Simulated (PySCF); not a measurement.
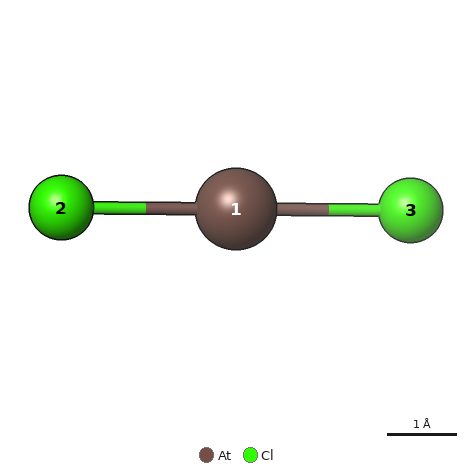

Orthographic view. Distant atoms are faded towards the background colour. Charge −1, singlet. The computed structure is the end point of a PBE0/def2-TZVPD with core potentials optimisation.

Give the geometry as a Z-matrix, atoms in numerical order, with these reference atoms: 2 to 1; 3 to 1, 2.

```
At 
Cl   1   2.636
Cl   1   2.636   2   180.0
```

Cost: the calculation behind this (3 atoms in its input) took 16 s on 4 threads (processor not recorded).
